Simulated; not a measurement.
# AcAs (slab): what the fields show

The calculation's input:

```
crystal:
  lattice:
    - [4.986395793, 0.0, 0.0]
    - [-2.4931978965, 4.31834543, 0.0]
    - [0.0, 0.0, 24.1605940113]
  atoms:
    - { symbol: Ac, position: [0.3333333333, 0.6666666667, 0.3104228313] }
    - { symbol: As, position: [0.6666666667, 0.3333333333, 0.352551091] }
    - { symbol: Ac, position: [0.6666666667, 0.3333333333, 0.4789358701] }
    - { symbol: As, position: [0.0, 0.0, 0.5210641299] }
    - { symbol: Ac, position: [0.0, 0.0, 0.647448909] }
    - { symbol: As, position: [0.3333333333, 0.6666666667, 0.6895771687] }
basis:
  ecutwfc: 600
  ecutrho_ratio: 5
kpoints:
  mp_grid: { grid: [6, 6, 1] }
hamiltonian:
  xc: pbe
scf:
  occupations: { method: gaussian, width: 0.05 }
output:
  forces: true
  eigenvalues: true
  write_density: true
  write_potential: true
  elf: true
  volumetric_format: npy
efield:
  axis: 3
  dipole_correction: true
  ramp_width: 0.04
```

Launched as:

```sh
dft run input.yaml --threads 2 --pin off --max-ram 4096MiB --backend cpu --events-out ev --progress --plain --runs-dir out
```

Built by placing these elements on a known structure type; not relaxed (largest force 0.7 eV/Å).

Theory: DFT PBE, scalar-relativistic, plane waves, PAW.

The density is the valence pseudo-density of a PAW calculation; it isn't the true density close to the nuclei.

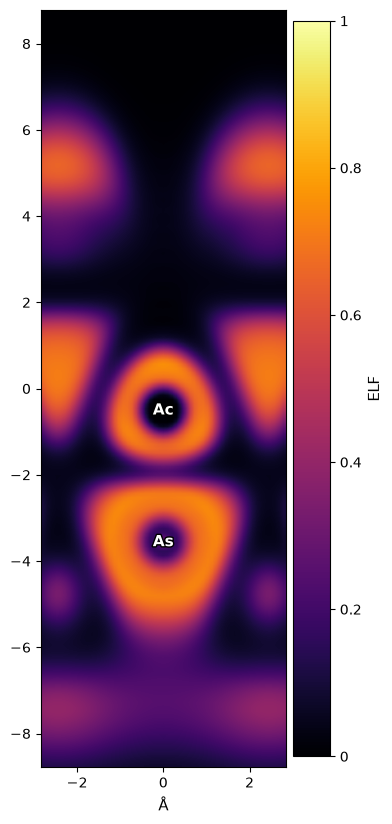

Figure 1. ELF on the (010) plane of the calculation cell, a cut from vacuum to vacuum.

**Describe what can be read from this map.**

The plane passes through As and Ac nuclei.
Ac–As (3.05 Å): the ELF is about 0.25 at the midpoint.
The features right at Ac lie inside the PAW spheres, where the map follows smoothed inner orbitals and isn't to be read closely.

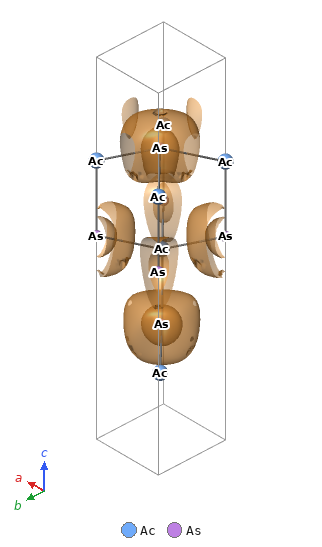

Figure 2. Isosurface of the electron localisation function at 0.65 (orange), seen at an oblique angle. Only the valence region is drawn (cores and ρ < 0.01 e/Å³ removed). Sticks mark near contacts.

**Describe the localisation domains.**

The ELF exceeds this value in three regions wrapped around As (the valence shell of each), counted in one cell of 6 atoms. Counts are for one cell; the picture repeats the cell along the surface.

**Does the calculation make it a metal, or give it a gap?**

It is metallic or semimetallic at this level of theory: no gap opens.

Cost: the PBE single point behind this (6 atoms in its input) needed 62 s of wall time on 2 threads of Arm Neoverse V1, with a peak memory of 1.9 GiB. The host was shared, and the program was a development build.
